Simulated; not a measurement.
## Energy of SnO$_{2}$ along a strain of the cell

System: SnO$_{2}$ (slab, 3 atoms in the cell).
Method: DFT PBE+D3(BJ), scalar-relativistic, plane waves, PAW, PAW set soft_1, no spin polarisation.

The 7 runs differ only in the geometry, by a strain of the cell at fixed fractional positions. Against run 4, the strain is εxx = η and εyy = η.

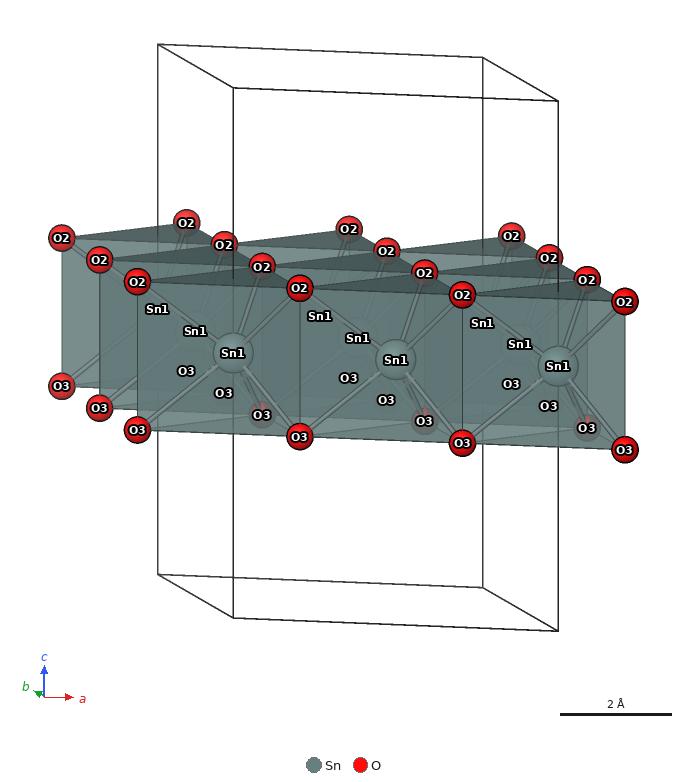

Figure 1. The structure of run 4 (polyhedral view of the 2 × 2 repeat of the cell, with the vacuum cut short, seen slightly off an axis; polyhedra are completed across the faces of the cell; atoms are numbered from 1 in the order of the input). An atom can appear more than once, as a periodic image.

## Input of run 4
```yaml
crystal:
  lattice:
    - [3.09, 0.0, 0.0]
    - [-1.545, 2.6760184977, 0.0]
    - [0.0, 0.0, 32.0]
  atoms:
    - { symbol: Sn, position: [0.0, 0.0, 0.5] }
    - { symbol: O, position: [0.3333333333, 0.6666666667, 0.542453125] }
    - { symbol: O, position: [0.3333333333, 0.6666666667, 0.457546875] }
  periodic: [true, true, false]
basis:
  ecutwfc: 420
kpoints:
  mp_grid: { grid: [12, 12, 1] }
hamiltonian:
  xc: pbe
  pseudopotentials: { kind: paw, paw: { folder: soft_1 } }
  dispersion: d3bj
scf:
  occupations: { method: gaussian, width: 0.02 }
output:
  forces: true
  stress: true
  eigenvalues: true
```

Command:
```bash
dft run input.yaml --threads 1 --pin off --max-ram 3072MiB --backend cpu --events-out ev --progress --plain --runs-dir out
```

Lattice vectors (Å) and fractional positions of run 4:
```
   3.090000    0.000000    0.000000
  -1.545000    2.676018    0.000000
   0.000000    0.000000   32.000000
Sn  0.000000  0.000000  0.500000
O   0.333333  0.666667  0.542453
O   0.333333  0.666667  0.457547
```

Run 3 differs from it as follows:
```diff
-    - [3.09, 0.0, 0.0]
-    - [-1.545, 2.6760184977, 0.0]
+    - [3.008, 0.0, 0.0]
+    - [-1.504, 2.6050044146, 0.0]
```

## Results, with one run withheld

```tsv
run	strain parameter η (%)	free energy per atom, from the lowest run given (meV)	gap on the mesh (eV)
1	−7.9935	222.12	1.69
2	−5.3398	84.18	1.61
3	−2.6537	?	?
4	0.0000	0.00	1.19
5	2.6537	30.16	0.96
6	5.3398	96.40	0.73
7	7.9935	189.48	0.52
```

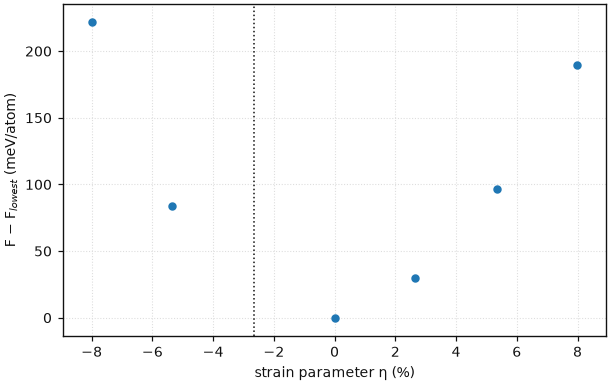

Figure 2. Free energy per atom of the runs given; the dotted line marks run 3.

Estimate the energy of run 3 from the others.

A cubic polynomial in the coordinate, fitted to the 6 runs given, misses them by at most 0.93 meV per atom. With x = η − 0.4423, it reads F = 1.3872 + 6.53 x + 3.1088 x² − 0.090303 x³ (meV per atom). At run 3 it gives 13.65 meV per atom, and the run itself gives 13.96. The fit has its minimum at η = −0.5638 %. The gap on the mesh goes, without turning, from 1.69 eV in run 1 to 0.52 eV in run 7; run 3 has 1.43 eV. These are gaps of this functional on this mesh, which can miss the band edges; they aren't the measured gap.

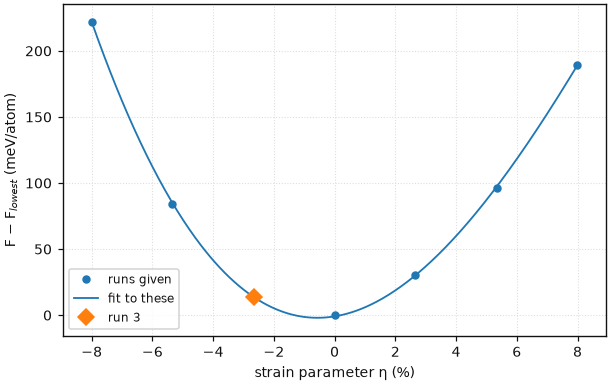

Figure 3. The fit and the withheld run.

## Output, shortened to warnings, some set-up lines, iterations and results (run 3)
```
Basis set: ecut = 420 eV, 4739 PW (Γ), exchange–correlation on 48×48×432 points (8 copies of the dense FFT grid, shifted against one another)
Symmetry: 12 space group operations
k-points: 19 of 144 (time reversal used)
Initial density: superposition of atomic densities (neutral atoms: chi_scale 0, normalization atom)
[...]
SCF iter   1: F=—  HF=-7159.793961 eV  |F-HF|=—  |Δ(HF+E_count)|=         —  Δρ=5.71e-2  dr2=1.08e1  ethr=3.10e-3  ⟨swp⟩=12.5  Hψ=2839  notcnv=0
SCF iter   2: F=—  HF=-7158.208112 eV  |F-HF|=—  |Δ(HF+E_count)|=    1.59e0  Δρ=4.51e-2  dr2=4.38e0  ethr=3.10e-3  ⟨swp⟩=6.7  Hψ=1401  notcnv=0  defer=3
SCF iter   3: F=—  HF=-7157.176323 eV  |F-HF|=—  |Δ(HF+E_count)|=    1.03e0  Δρ=9.63e-3  dr2=1.16e-1  ethr=3.10e-3  ⟨swp⟩=5.2  Hψ=1087  notcnv=0
SCF iter   4: F=—  HF=-7157.163933 eV  |F-HF|=—  |Δ(HF+E_count)|=   1.24e-2  Δρ=2.03e-3  dr2=1.05e-2  ethr=4.45e-4  ⟨swp⟩=3.4  Hψ=933  notcnv=0
SCF iter   5: F=—  HF=-7157.159534 eV  |F-HF|=—  |Δ(HF+E_count)|=   4.40e-3  Δρ=7.59e-4  dr2=1.24e-3  ethr=4.03e-5  ⟨swp⟩=4.4  Hψ=929  notcnv=0
SCF iter   6: F=—  HF=-7157.159101 eV  |F-HF|=—  |Δ(HF+E_count)|=   4.34e-4  Δρ=2.61e-4  dr2=1.07e-4  ethr=4.76e-6  ⟨swp⟩=3.3  Hψ=819  notcnv=0
SCF iter   7: F=—  HF=-7157.159039 eV  |F-HF|=—  |Δ(HF+E_count)|=   6.15e-5  Δρ=5.83e-5  dr2=5.68e-6  ethr=4.10e-7  ⟨swp⟩=3.5  Hψ=737  notcnv=0
SCF iter   8: F=—  HF=-7157.159061 eV  |F-HF|=—  |Δ(HF+E_count)|=   2.19e-5  Δρ=9.11e-6  dr2=1.64e-7  ethr=2.18e-8  ⟨swp⟩=3.4  Hψ=771  notcnv=0
SCF iter   9: F=-7157.159061 eV  HF=-7157.159061 eV  |F-HF|=2.25e-10  |Δ(HF+E_count)|=   4.87e-8  Δρ=7.86e-7  dr2=1.28e-9  ethr=3.85e-10  ⟨swp⟩=13.8  Hψ=2454  notcnv=0
SCF 1 converged in 9 iterations: F = -7157.159061 eV  dr2 = 1.28e-9
SCF converged after 9 iterations
Free energy (F): -7157.159061 eV
Harris-Foulkes:  -7157.159061 eV  (|F-HF|=2.25e-10)
Internal energy: -7157.159061 eV  (E = F + TS)
E sigma→0 (E₀):  -7157.159061 eV
Fermi energy:    -8.388550 eV
--- Per-component energies (eV) ---
  E_band       = -530.701094
  E_kinetic    = 501.821882
  E_local      = -54623.991392  (includes V_loc(G=0)·N_el)
  E_nonlocal   = 249.135531
  E_hartree    = 27007.552485
  E_xc         = -267.461176
  E_vxc        = -261.120272  (∫ρ·V_xc dr)
  E_paw        = -4695.835608  (= ΣΔE_a)
  E_vpaw       = -411.656622  (= ΣTr[D̂ρ^β])
  E_aug_tail   = 0.001693  (compensation charges beyond the density's cutoff)
  E_ewald      = 24672.005991
  E_disp       = -0.388467  (pairwise vdW)
  E_smearing   = -0.000000  (= −TS)
  E_closure    = -0.000000  (closes the sum)
  Σ components = -7157.159061   (vs F -7157.159061, Δ=0.00e0)
--- Forces (eV/Å), atoms counted from 1 ---
  atom   1  Sn     0.00000000    -0.00000000     0.00000000
  atom   2  O      0.00000000     0.00000000    -2.25367787
  atom   3  O      0.00000000     0.00000000     2.25367787
  max |Σ_I F_I| component: 4.44e-16 eV/Å
--- 2D stress c σ (N/m, compression-positive) ---
        4.443058       0.000000       0.000000
        0.000000       4.443058       0.000000
        0.000000       0.000000       0.000000
  P = ½ c Tr σ = 4.4431 N/m
  ° read free of the cell's end (the report's vacuum.weakly_bound_levels)
```

Cost: 7 timed runs behind this (PBE+D3(BJ) single point; inputs of 3 atoms) needed 9.6 to 11 s of wall time each (median 11 s), on one thread of Arm Neoverse V1. The hosts were shared, and the program was a development build.
